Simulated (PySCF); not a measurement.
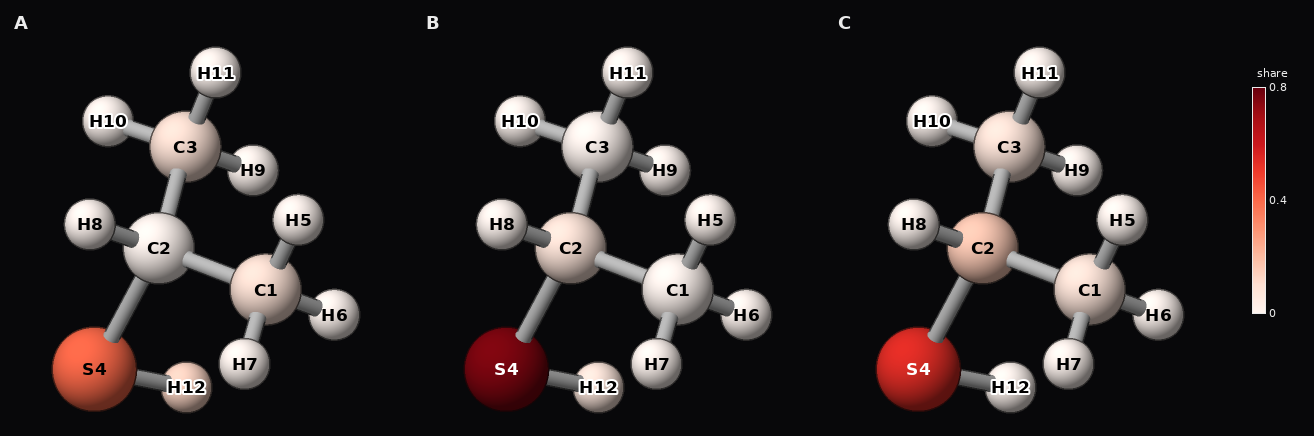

Each panel colours the atoms by their Löwdin share in one orbital (up to four of the largest shares; other atoms are shown as zero). The geometry was computed by an optimisation with GFN2-xTB. No frequency run is at hand to confirm it as a minimum. Level of theory: B3LYP/def2-SVPD (PySCF 2.14.0).

**The panels show the HOMO−1, HOMO, LUMO, in some order. Which is which?**

A: LUMO, 0.06 eV; S4 0.40, H12 0.13, C1 0.09, C3 0.09
B: HOMO, −6.52 eV; S4 0.76, C2 0.07, H12 0.07
C: HOMO−1, −8.68 eV; S4 0.54, C2 0.16, C1 0.07, C3 0.07

Time and hardware: the TDDFT B3LYP/def2-SVPD run behind this (12 atoms in its input) took 11 s of wall time on one thread (processor not recorded).
